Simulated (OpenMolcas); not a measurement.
# One shape, several levels: C2H5B (SMILES B1CC1)

Aim: a comparison of 6 runs (HF/STO-3G, HF/def2-SVP, B3LYP/6-31G*, PBE0/def2-SVP, BLYP/6-311+G**, MP2/cc-pVDZ) of C2H5B. 

Program for the calculation: OpenMolcas 26.06.

11 further runs of the same task are left out: 3 that didn't finish, 8 set aside as unsound or not needed.

## 1. The system as given

The species is C2H5B (8 atoms), meant as a singlet with charge 0. As SMILES, `B1CC1`. The coordinates come from a GFN2-xTB relaxation.

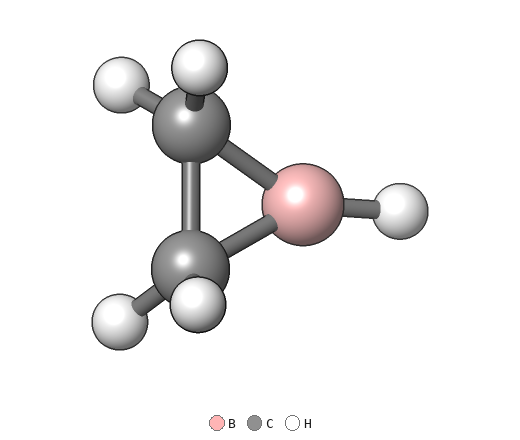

Viewed from a chosen angle; boron pink, carbon grey, hydrogen white.

## 2. Energy and gradient at HF/STO-3G (run 1)

Contents of mol.input:

```
&GATEWAY
BasLib
$CurrDir
Coord
8
angstrom
B       -0.892750      -0.105250      -0.521640
C        0.097390       0.769860       0.258700
C        0.402940      -0.710950       0.034230
H       -1.883530      -0.221940      -1.101570
H        0.737340       1.485130      -0.242340
H       -0.100500       1.082170       1.275930
H        0.400100      -1.350640       0.907280
H        1.239010      -0.948370      -0.610590
Basis
STO-3G
Group
NoSym
&SEWARD
&SCF
Thresholds
1e-10 1e-07 1e-07 1e-05
PrOrbitals
1 2
&ALASKA
```

The basis set STO-3G is read from a file made from the Basis Set Exchange's data (not shown).

The run is started by

```
$ export MOLCAS_MEM=1860
$ pymolcas mol.input > mol.log
```

Output:

```text
--- Start Module: gateway ---
[...]
--- Stop Module: gateway /rc=_RC_ALL_IS_WELL_ ---
[...]
      Basis functions           20
[...]
--- Start Module: scf ---
[...]
       Convergence after   9 Iterations
[...]
::    Total SCF energy                               -102.0184850189
[...]
      Total spin, S                                     0.0000000000
[...]
      Total electronic charge=   22.000000
      Total            charge=   -0.000000
[...]
      Dipole Moment (debye):
      Origin of the operator (angstrom)=   -0.0856   -0.0101   -0.0499
                   X= -1.3647E-01               Y= -1.6406E-02               Z= -7.9472E-02           Total=  1.5877E-01
      Quadrupole Moment (debye*angstrom):
[...]
--- Stop Module: scf /rc=_RC_ALL_IS_WELL_ ---
--- Start Module: alaska ---
[...]
 *              Molecular gradients               *
 **************************************************
  Irreducible representation: a
 ------------------------------------------------------------------------------------------
                              X                       Y                       Z
 ------------------------------------------------------------------------------------------
  B1               -1.28969918672475E-02   -1.57985996288990E-03   -7.68649056922399E-03
  C2               -1.62105730945283E-03    3.65980449273451E-03    5.12256740702099E-04
  C3                3.52641930744024E-04   -4.00232927031041E-03   -9.66121371348772E-04
  H4               -9.99302035425309E-04   -1.23724661729052E-04   -5.85187168699930E-04
  H5                3.36898952797604E-03    1.04398259115790E-03    2.94519671320415E-03
  H6                4.15552374993666E-03    1.29649952399147E-03    1.52304761469901E-03
  H7                4.31448911530183E-03    7.43542485173165E-05    1.34425578532937E-03
  H8                3.32570688817446E-03   -3.68726961484822E-04    2.91304225534605E-03
[...]
--- Stop Module: alaska /rc=_RC_ALL_IS_WELL_ ---
[...]
```

Run time: 1.9 s. Hardware: 1 thread of Arm Neoverse V1, shared host; peak memory 0.37 GiB.

## 3. Energy and gradient at HF/def2-SVP (run 2)

Contents of mol.xyz:

```xyz
8

B     -0.892750    -0.105250    -0.521640
C      0.097390     0.769860     0.258700
C      0.402940    -0.710950     0.034230
H     -1.883530    -0.221940    -1.101570
H      0.737340     1.485130    -0.242340
H     -0.100500     1.082170     1.275930
H      0.400100    -1.350640     0.907280
H      1.239010    -0.948370    -0.610590
```

Contents of calc.inp:

```
* C2H5B Hartree-Fock
>>> EXPORT MOLCAS_PRINT=2
&GATEWAY
BasLib
$CurrDir
Coord
mol.xyz
Basis
def2-SVP
Group
NoSym
&SEWARD
&SCF
Thresholds
1e-10 1e-07 1e-07 1e-05
PrOrbitals
1 2
&ALASKA
```

The basis set def2-SVP is read from a file made from the Basis Set Exchange's data (not shown).

The run is started by

```
$ export MOLCAS_MEM=1860
$ pymolcas calc.inp > calc.log
```

Output:

```text
--- Start Module: gateway ---
[...]
--- Stop Module: gateway /rc=_RC_ALL_IS_WELL_ ---
[...]
      Basis functions           67
[...]
--- Start Module: scf ---
[...]
       Convergence after  12 Iterations
[...]
::    Total SCF energy                               -103.1893261808
[...]
      Total spin, S                                     0.0000000000
[...]
      Total electronic charge=   22.000000
      Total            charge=   -0.000000
[...]
      Dipole Moment (debye):
      Origin of the operator (angstrom)=   -0.0856   -0.0101   -0.0499
                   X=  7.6607E-02               Y=  8.1962E-03               Z=  4.4640E-02           Total=  8.9043E-02
      Quadrupole Moment (debye*angstrom):
[...]
--- Stop Module: scf /rc=_RC_ALL_IS_WELL_ ---
[...]
--- Start Module: alaska ---
[...]
 *              Molecular gradients               *
 **************************************************
  Irreducible representation: a
 ------------------------------------------------------------------------------------------
                              X                       Y                       Z
 ------------------------------------------------------------------------------------------
  B1               -1.63108542170960E-02   -1.96288275481760E-03   -9.64844296139233E-03
  C2               -2.97200905287753E-03   -4.25353038726506E-03   -2.44910243218999E-03
  C3               -4.21474136309019E-03    3.24634064024032E-03   -1.55195804017938E-03
  H4                1.64117610352372E-02    1.92708590328200E-03    9.60716910158865E-03
  H5                9.61983020923984E-05   -2.13766778137892E-03    4.49824894065998E-03
  H6                4.21006902451559E-03   -2.46884368114930E-04   -2.98924278986368E-03
  H7                3.54057692968182E-03    2.73038851935903E-03   -2.54090969754595E-03
  H8               -7.61000658427768E-04    6.97150228701093E-04    5.07423787895056E-03
[...]
--- Stop Module: alaska /rc=_RC_ALL_IS_WELL_ ---
[...]
```

It took 4.2 s on 1 thread of Arm Neoverse V1, shared host; peak memory 0.41 GiB.

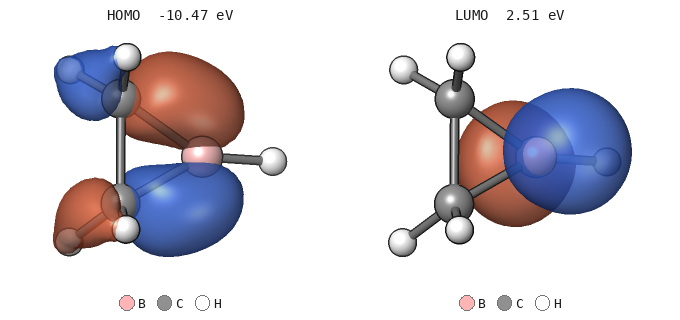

Frontier orbitals of this run, surfaces at ±0.2 Å^-3/2.

Runs 3 to 5 aren't shown in full; the table further down has their settings and results.

## 4. The energy at MP2/cc-pVDZ (run 6)

Contents of calc.inp:

```
>>> EXPORT MOLCAS_PRINT=2

&GATEWAY
  BASLIB
  $CurrDir
  COORD
  8
  angstrom
  B       -0.892750      -0.105250      -0.521640
  C        0.097390       0.769860       0.258700
  C        0.402940      -0.710950       0.034230
  H       -1.883530      -0.221940      -1.101570
  H        0.737340       1.485130      -0.242340
  H       -0.100500       1.082170       1.275930
  H        0.400100      -1.350640       0.907280
  H        1.239010      -0.948370      -0.610590
  BASIS
  cc-pVDZ
  GROUP
  NoSym

&SEWARD

&SCF
  THRESHOLDS
  1e-10 1e-07 1e-07 1e-05
  PRORBITALS
  1 1

&MBPT2
  FROZEN
  3
```

The basis set cc-pVDZ is read from a file made from the Basis Set Exchange's data (not shown).

The run is started by

```
$ export MOLCAS_MEM=1860
$ pymolcas calc.inp > calc.log
```

Output:

```text
--- Start Module: gateway ---
[...]
--- Stop Module: gateway /rc=_RC_ALL_IS_WELL_ ---
[...]
      Basis functions           67
[...]
--- Start Module: scf ---
[...]
       Convergence after  12 Iterations
[...]
::    Total SCF energy                               -103.2692574959
[...]
      Total spin, S                                     0.0000000000
[...]
      Total electronic charge=   22.000000
      Total            charge=   -0.000000
[...]
      Dipole Moment (debye):
      Origin of the operator (angstrom)=   -0.0856   -0.0101   -0.0499
                   X=  8.4927E-02               Y=  9.1701E-03               Z=  4.9593E-02           Total=  9.8773E-02
      Quadrupole Moment (debye*angstrom):
[...]
--- Stop Module: scf /rc=_RC_ALL_IS_WELL_ ---
[...]
--- Start Module: mbpt2 ---
[...]
WARNING!
Default frozen orbitals as non valence orbitals is overwritten by user input.
Default values:   3
[...]
       Reference weight ( Cref**2 )         =        0.88521
::    Total MBPT2 energy                             -103.6247661575
[...]
      Total MBPT2 calculations                           0.09      0.12
--- Stop Module: mbpt2 /rc=_RC_ALL_IS_WELL_ ---
[...]
```

It took 3.6 s on 1 thread of Arm Neoverse V1, shared host; peak memory 0.41 GiB.

## 5. Overview of the runs

| run | level | Cartesian functions | integration grid | energy (Eh) | dipole moment (D) of the reference | HOMO energy (eV) | LUMO energy (eV) | wall time |
| --- | --- | --- | --- | --- | --- | --- | --- | --- |
| 1 | HF/STO-3G | no | – | -102.018485 | 0.16 | -9.19 | 6.53 | 1.9 s |
| 2 | HF/def2-SVP | no | – | -103.189326 | 0.09 | -10.47 | 2.51 | 4.2 s |
| 3 | B3LYP/6-31G* (Cartesian functions) | yes | UltraFine | -104.004765 | 0.31 | -6.87 | -1.16 | 22 s |
| 4 | PBE0/def2-SVP | no | UltraFine | -103.790347 | 0.34 | -7.38 | -1.27 | 22 s |
| 5 | BLYP/6-311+G** | no | UltraFine | -103.966384 | 0.30 | -6.04 | -2.25 | 42 s |
| 6 | MP2/cc-pVDZ | no | – | -103.624766 | 0.10 | -10.36 | 2.54 | 3.6 s |

## 6. Results

```
                                          quantity          value
                               run 6: total energy  -103.62477 Eh
         run 6: dipole moment (mean-field density)         0.10 D
        run 6: HOMO energy (Hartree–Fock orbitals)      -10.36 eV
        run 6: LUMO energy (Hartree–Fock orbitals)        2.54 eV
      run 6: HOMO–LUMO gap (Hartree–Fock orbitals)       12.90 eV
run 6: correlation energy (3 core orbitals frozen)     -355.5 mEh
```

**Reading.** Over runs 1, 2, 3, 4, 5 the dipole moment (its size) runs from 0.09 D (HF/def2-SVP) to 0.34 D (PBE0/def2-SVP). Over runs 1, 2, 3, 4, 5 the HOMO–LUMO gap runs from 3.78 eV (BLYP/6-311+G**) to 15.72 eV (HF/STO-3G). The two ends differ in method and basis. Totals of different functionals can't be ranked against each other. In run 1 the basis is minimal, so the values are rough. All runs together took 95 s, the longest 42 s.
